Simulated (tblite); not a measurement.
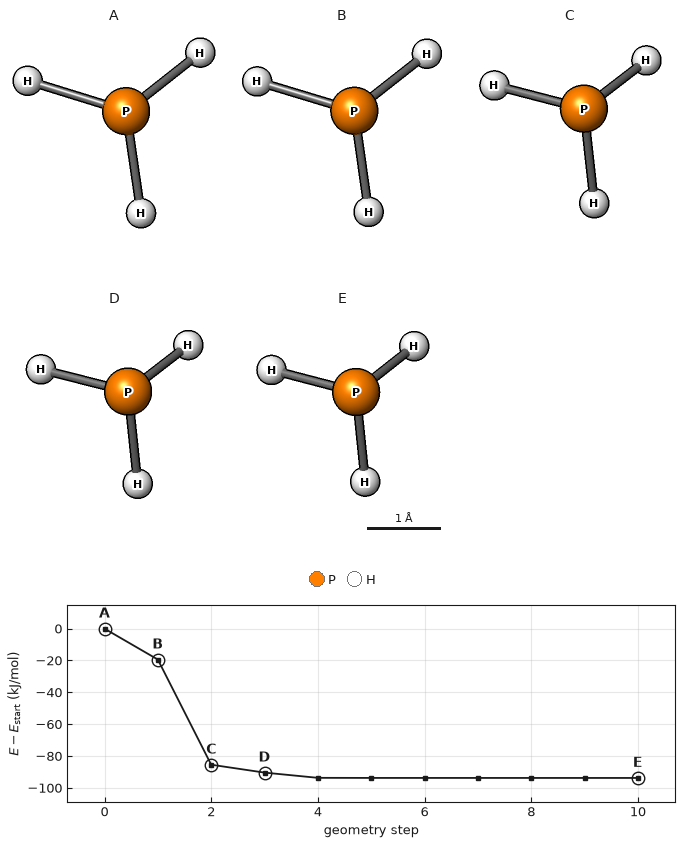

Frames of a relaxation of PH$_{3}$, marked on the history of the run. A ball-and-stick model, seen face on.

These are results of GFN2-xTB geometry optimisation, gas phase in tblite 0.8.0, not measurements. 

What happens along the run?

The energy falls by 93.7 kJ/mol in 10 geometry steps. An H atom moves most after the best rigid fit: 0.25 Å. By element the largest moves are H 0.25 Å, P 0.24 Å. Some distances before and after: H–P 1.456 → 1.387 Å. Among the angles between lasting bonds that change: H–P–H 112.1° → 92.3°, H–P–H 111.0° → 92.3°, H–P–H 110.2° → 92.3°. From step 0 to 1: the P atom moves most (0.03 Å), energy −19.4 kJ/mol. From step 1 to 2: the P atom moves most (0.20 Å), energy −66.0 kJ/mol. From step 2 to 3: H atoms move most (0.04 Å), energy −4.96 kJ/mol. From step 3 to 10: an H atom moves most (0.04 Å), energy −3.35 kJ/mol.

```json
{"step": "0", "E − E(0), kJ/mol": "0.00"}
{"step": "1", "E − E(0), kJ/mol": "-19.41"}
{"step": "2", "E − E(0), kJ/mol": "-85.42"}
{"step": "3", "E − E(0), kJ/mol": "-90.37"}
{"step": "4", "E − E(0), kJ/mol": "-93.66"}
{"step": "5", "E − E(0), kJ/mol": "-93.71"}
{"step": "6", "E − E(0), kJ/mol": "-93.72"}
{"step": "7", "E − E(0), kJ/mol": "-93.72"}
{"step": "8", "E − E(0), kJ/mol": "-93.72"}
{"step": "9", "E − E(0), kJ/mol": "-93.72"}
{"step": "10", "E − E(0), kJ/mol": "-93.72"}
```
